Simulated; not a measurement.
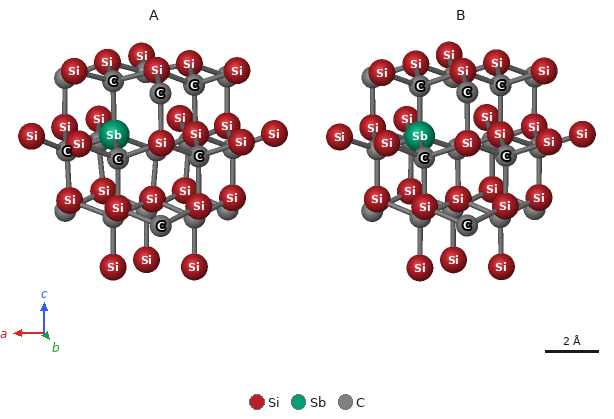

Two geometries of a defect cell of composition Si$_{46}$SbC$_{48}$ (cell charge +1), drawn at one scale. One is the start of a relaxation, the other its converged end. The picture is a ball-and-stick view of the atoms within 5.0 Å of the atom that moves most (axes of the cell of the calculation (origin shifted)), seen from a free direction.

All numbers below come from DFT, PBEsol, PAW, plane waves. Settings: plane-wave cutoff 420 eV; k-point mesh 1 × 1 × 1; mesh shifted by (0.25, 0.25, 0.25); no spin polarisation; atoms relaxed in a fixed cell; force threshold 0.03 eV/Å; at most 80 steps.

> Which one is relaxed?

Structure A is the relaxed one. After 4 geometry steps the energy has fallen by 3.696 eV per cell of the calculation. Largest force component: 5.9 eV/Å at the start, 0.026 eV/Å at the end. The atom that moves furthest is a C atom (0.25 Å roughly along [−3 −1 −1]). By element the largest moves are C 0.25 Å, Sb 0.12 Å, Si 0.09 Å. The cell doesn't change. Among the contacts that change: C–Sb 1.861 → 2.093 Å, C–Sb 1.878 → 2.054 Å, C–Sb 1.870 → 2.031 Å, C–Sb 1.911 → 2.060 Å. Bond angles that change, for instance: Si–C–Sb 111.6° → 103.8°, Si–C–Si 108.7° → 116.5°, Si–C–Sb 111.2° → 103.7°. The run took 62 s on 7 threads of Arm Neoverse-V2, peak memory 2 GiB.

Limits of the set-up: the cell is charged, on a uniform background, and energies carry no finite-size correction.
